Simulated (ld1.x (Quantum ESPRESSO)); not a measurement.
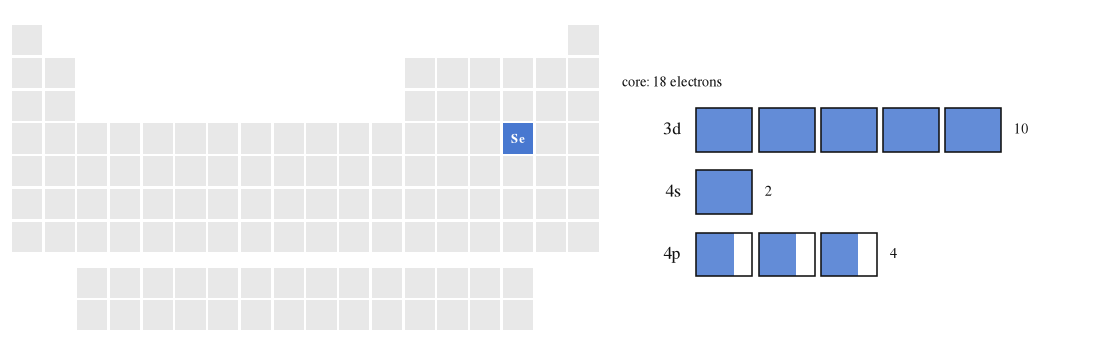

Left, the place of selenium in the periodic table; right, the valence shells of the reference configuration: a box for each of the 2l + 1 orbitals, shaded by the share of the shell that is filled, with the electron count at the right.

Pseudopotential generation for Se

- system: selenium (Se, Z = 34), core [Ar], reference valence 3d10 4s2 4p4, valence charge 16.
- method: TM potential, LDA (PZ), scalar-relativistic, made with ld1.x (Quantum ESPRESSO) 7.5

The input:
```
 &input
   title='Se', zed=34., rel=1, dft='PZ', iswitch=3,
   config='[Ar] 3d10 4s2 4p4',
   nld=3, rlderiv=1.35, eminld=-6.0, emaxld=5.0, deld=0.02
 /
 &inputp
   pseudotype=2, tm=.true., lloc=-1, rcloc=1.00,
   nlcc=.false.,
   file_pseudopw='Se.UPF', file_wfcaegen='ae.wfc', file_wfcncgen='nc.wfc', file_beta='beta', file_chi='chi'
 /
3
4S  1  0   2.00   0.00  1.25  1.25  0.0
4P  2  1   4.00   0.00  0.70  0.70  0.0
3D  3  2  10.00   0.00  0.65  0.65  0.0
 &test
   configts(1)='3d10 4s2 4p4'
 /
```

Command:
```bash
ld1.x < Se.in > Se.out
```

Output:
```
     Program LD1 v.7.5
     --------------------------- All-electron run ----------------------------

     Se
     scalar relativistic calculation

     atomic number is 34.00
     dft =PZ   lsd =0 sic =0 latt =0  beta=0.20 tr2=1.0E-14
     Exchange-correlation= PZ
                           (   1   1   0   0   0   0   0)
     mesh =1211 r(mesh) =  99.34906 a.u. xmin = -7.00 dx = 0.01250
     1 Ry =  13.60569312 eV, c = 137.03599908

     n l     nl                  e(Ry)          e(Ha)          e(eV)
     1 0     1S 1( 2.00)      -917.5336      -458.7668    -12483.6809
     2 0     2S 1( 2.00)      -117.9444       -58.9722     -1604.7146
     2 1     2P 1( 6.00)      -103.8482       -51.9241     -1412.9274
     3 0     3S 1( 2.00)       -15.6306        -7.8153      -212.6652
     3 1     3P 1( 6.00)       -11.2234        -5.6117      -152.7024
     3 2     3D 1(10.00)        -3.9239        -1.9619       -53.3868
     4 0     4S 1( 2.00)        -1.2852        -0.6426       -17.4855
     4 1     4P 1( 4.00)        -0.4896        -0.2448        -6.6608

     final scf error:  6.2E-15 reached in  25 iterations

     Etot =   -4853.574020 Ry,   -2426.787010 Ha,  -66036.238660 eV

     Ekin =    4950.988152 Ry,    2475.494076 Ha,   67361.625452 eV
     Encl =  -11707.512851 Ry,   -5853.756426 Ha, -159288.827085 eV
     Eh   =    2072.104553 Ry,    1036.052276 Ha,   28192.418660 eV
     Exc  =    -169.153873 Ry,     -84.576937 Ha,   -2301.455687 eV

     normalization and overlap integrals

     s(1S/1S) =  1.000000  <r> =   0.0441  <r2> =    0.0026  r(max) =   0.0287
     s(2S/2S) =  1.000000  <r> =   0.1962  <r2> =    0.0454  r(max) =   0.1651
     s(2P/2P) =  1.000000  <r> =   0.1713  <r2> =    0.0359  r(max) =   0.1318
     s(3S/3S) =  1.000000  <r> =   0.5752  <r2> =    0.3812  r(max) =   0.5021
     s(3P/3P) =  1.000000  <r> =   0.5904  <r2> =    0.4093  r(max) =   0.5021
     s(3D/3D) =  1.000000  <r> =   0.6311  <r2> =    0.4989  r(max) =   0.4487
     s(4S/4S) =  1.000000  <r> =   1.7891  <r2> =    3.6858  r(max) =   1.5085
     s(4P/4P) =  1.000000  <r> =   2.2974  <r2> =    6.2508  r(max) =   1.7970

     ------------------------ End of All-electron run ------------------------

     --------------------- Generating NC pseudopotential ---------------------

      Generating local potential from pseudized AE potential:
      Matching radius rcloc =   1.0000

      Local pseudo, rcloc= 0.999 Estimated cut-off energy=    24.58 Ry

      Wfc   4S  rcut= 1.251  Using Troullier-Martins method

      Wfc   4P  rcut= 0.704  Using Troullier-Martins method

      Wfc   3D  rcut= 0.653  Using Troullier-Martins method

       Warning: n=2, l=1 expected 0 nodes, found 3
       Setting wfc to zero for this iteration
       (This warning will only be printed once per wavefunction)

     ------------------- End of pseudopotential generation -------------------

     --------------------------- All-electron run ----------------------------

     Se
     scalar relativistic calculation

     atomic number is 34.00
     dft =PZ   lsd =0 sic =0 latt =0  beta=0.20 tr2=1.0E-14
     Exchange-correlation= PZ
                           (   1   1   0   0   0   0   0)
     mesh =1211 r(mesh) =  99.34906 a.u. xmin = -7.00 dx = 0.01250
     1 Ry =  13.60569312 eV, c = 137.03599908

     n l     nl                  e(Ry)          e(Ha)          e(eV)
     1 0     1S 1( 2.00)      -917.5336      -458.7668    -12483.6809
     2 0     2S 1( 2.00)      -117.9444       -58.9722     -1604.7146
     2 1     2P 1( 6.00)      -103.8482       -51.9241     -1412.9274
     3 0     3S 1( 2.00)       -15.6306        -7.8153      -212.6652
     3 1     3P 1( 6.00)       -11.2234        -5.6117      -152.7024
     3 2     3D 1(10.00)        -3.9239        -1.9619       -53.3868
     4 0     4S 1( 2.00)        -1.2852        -0.6426       -17.4855
     4 1     4P 1( 4.00)        -0.4896        -0.2448        -6.6608

     final scf error:  6.2E-15 reached in  25 iterations

     Etot =   -4853.574020 Ry,   -2426.787010 Ha,  -66036.238660 eV

     Ekin =    4950.988152 Ry,    2475.494076 Ha,   67361.625452 eV
     Encl =  -11707.512851 Ry,   -5853.756426 Ha, -159288.827085 eV
     Eh   =    2072.104553 Ry,    1036.052276 Ha,   28192.418660 eV
     Exc  =    -169.153873 Ry,     -84.576937 Ha,   -2301.455687 eV

     normalization and overlap integrals

     s(1S/1S) =  1.000000  <r> =   0.0441  <r2> =    0.0026  r(max) =   0.0287
     s(2S/2S) =  1.000000  <r> =   0.1962  <r2> =    0.0454  r(max) =   0.1651
     s(2P/2P) =  1.000000  <r> =   0.1713  <r2> =    0.0359  r(max) =   0.1318
     s(3S/3S) =  1.000000  <r> =   0.5752  <r2> =    0.3812  r(max) =   0.5021
     s(3P/3P) =  1.000000  <r> =   0.5904  <r2> =    0.4093  r(max) =   0.5021
     s(3D/3D) =  1.000000  <r> =   0.6311  <r2> =    0.4989  r(max) =   0.4487
     s(4S/4S) =  1.000000  <r> =   1.7891  <r2> =    3.6858  r(max) =   1.5085
     s(4P/4P) =  1.000000  <r> =   2.2974  <r2> =    6.2508  r(max) =   1.7970

     ------------------------ End of All-electron run ------------------------

     Computing logarithmic derivative in   1.35650

       Warning: n=3, l=2 expected 0 nodes, found 1
       Setting wfc to zero for this iteration
       (This warning will only be printed once per wavefunction)

       Warning: n=1, l=0 expected 0 nodes, found 1
       Setting wfc to zero for this iteration
       (This warning will only be printed once per wavefunction)

 %%%%%%%%%%%%%%%%%%%%%%%%%%%%%%%%%%%%%%%%%%%%%%%%%%%%%%%%%%%%%%%%%%%%%%%%%%%%%%
     Error in routine run_pseudo (1):
     Errors in PS-KS equation
 %%%%%%%%%%%%%%%%%%%%%%%%%%%%%%%%%%%%%%%%%%%%%%%%%%%%%%%%%%%%%%%%%%%%%%%%%%%%%%

     stopping ...
```

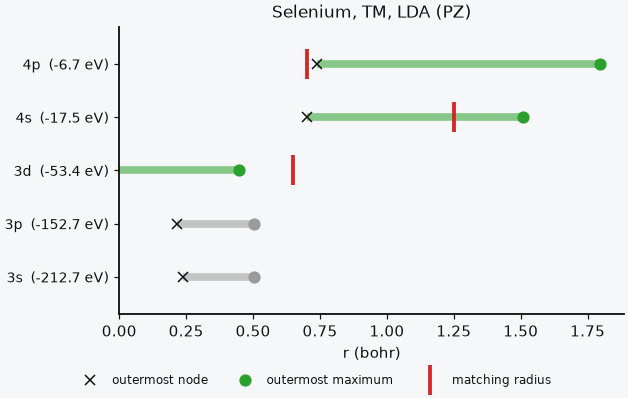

Outer shells of the all-electron reference atom: each bar runs from the outermost node (or the nucleus) to the outermost maximum of u(r); the tick is the radius chosen for the pseudo-wave. Shells without a tick have no pseudo-wave of their own. Levels, nodes and maxima are from ld1.x, scalar-relativistic.

- Radii against the shells: 3d: 0.65 bohr, outside the maximum; 4s: 1.25 bohr, between node and maximum; 4p: 0.70 bohr, inside the outermost node.

Outcome:

```
 quantity                      value
  outcome        ended with an error
 hardware  1 CPU thread, shared host
wall time                     0.54 s
```

Diagnosis:

The generator stopped with the message “run_pseudo: Errors in PS-KS equation”. In words: the pseudo-atom solver did not find the valence states with the expected number of nodes, which is the usual sign of a ghost state. The 4p radius (0.700 bohr) lies inside the outermost all-electron node (0.739 bohr).
